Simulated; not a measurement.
# CH$_{3}$AlOS: what the fields show

```xyz
7

C    -0.6389    1.1376   -0.0521
O     1.1629   -1.8308    0.3559
Al    0.2101   -0.5595   -0.1846
S    -0.9820    0.2336   -1.7279
H    -0.1198    2.0773   -0.2256
H    -1.5671    1.2973    0.4915
H     1.6063   -1.8763    1.2006
```

Geometry: PBE0-D4/def2-TZVP.

All numbers below come from an electronic-structure code, RKS PBE0-D4/def2-TZVPP.

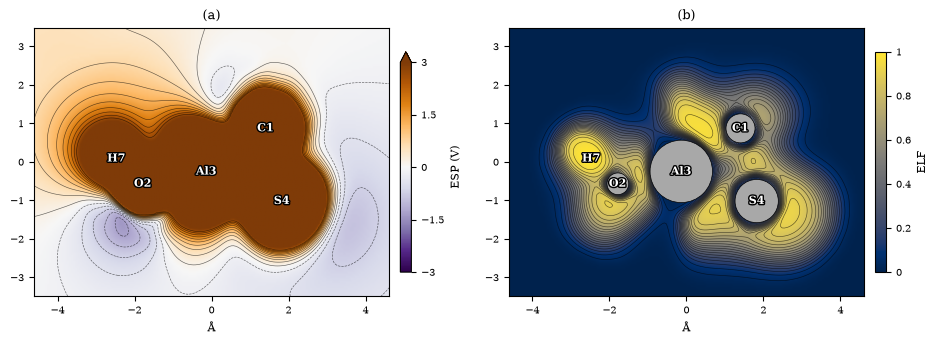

Figure 1. (a) molecular electrostatic potential; (b) ELF on the plane of atoms O2, Al3 and S4. Grey discs cover the atomic cores in the ELF map.

What does the map show?

Answer.
- The section cuts through C, O, Al, S and H sites.
- Al–O (1.68 Å): the ELF peaks at about 0.85 in the valence shell of O, 0.6 Å from its nucleus, and is about 0.50 at the midpoint.
- C–Al (1.90 Å): the ELF peaks at about 0.90 between the atoms: a polar covalent bond.
- C–S (1.93 Å): the ELF peaks at about 0.85 between the atoms (a shared electron pair).
- Al–S (2.11 Å): the ELF peaks at about 0.75 in the valence shell of S, 0.9 Å from its nucleus, and is about 0.70 at the midpoint.
- O–H (0.96 Å): the ELF climbs to about 1 towards the hydrogen, as it does in any bond to H; a covalent bond by its length.
- The ELF also peaks beside S4 and O2, away from the bonds: lone-pair regions.
- In this plane, outside the dense part of the molecule, the potential is most negative (−1.4 V) near O2.

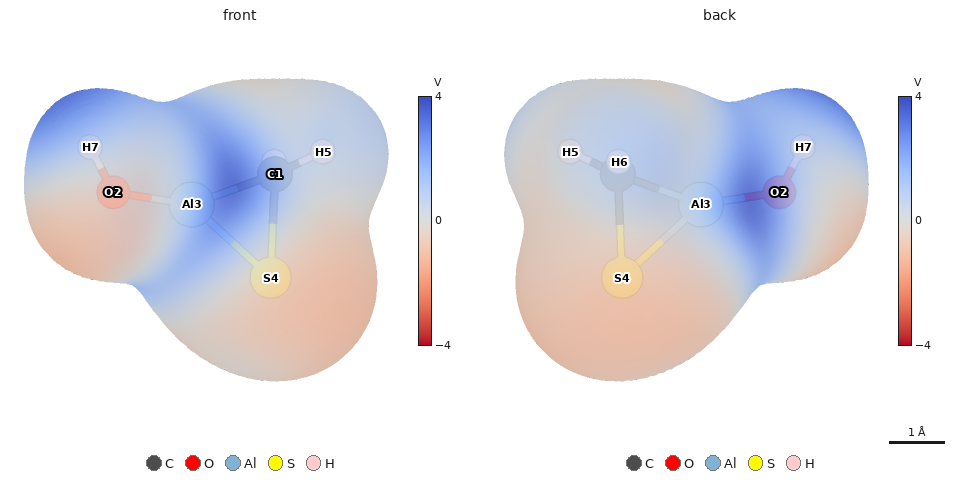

Figure 2. The electrostatic potential painted on the density surface at 0.002 e/bohr³, seen from the front and from behind; red is negative and blue positive.

Describe the electrostatic potential map.

Answer. The most negative region (about −1.0 V) lies over O2 and S4, the most positive (about +3.3 V) over Al3.

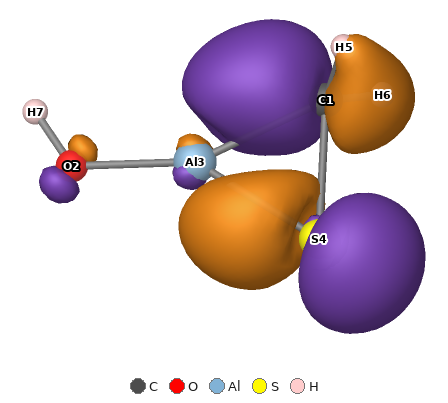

Figure 3. The HOMO−1 at ±0.15 Å⁻³ᐟ² (orange and purple are the two phases), seen at a tilt.

Describe this orbital and give its energy.

Answer. Its weight (Hirshfeld) is mainly on S4 (about 40 %), C1 (about 30 %) and Al3 (about 20 %). Its energy is −6.90 eV.

Cost: the PBE0-D4/def2-TZVPP run behind this (7 atoms in its input) needed 2.9 s (wall time) on 2 threads of Arm Neoverse V1. The command was `dft run in.yaml --threads 2 --pin off --events-out ev --progress --plain --max-ram 4352MiB`. The host was shared, and the program was a development build.
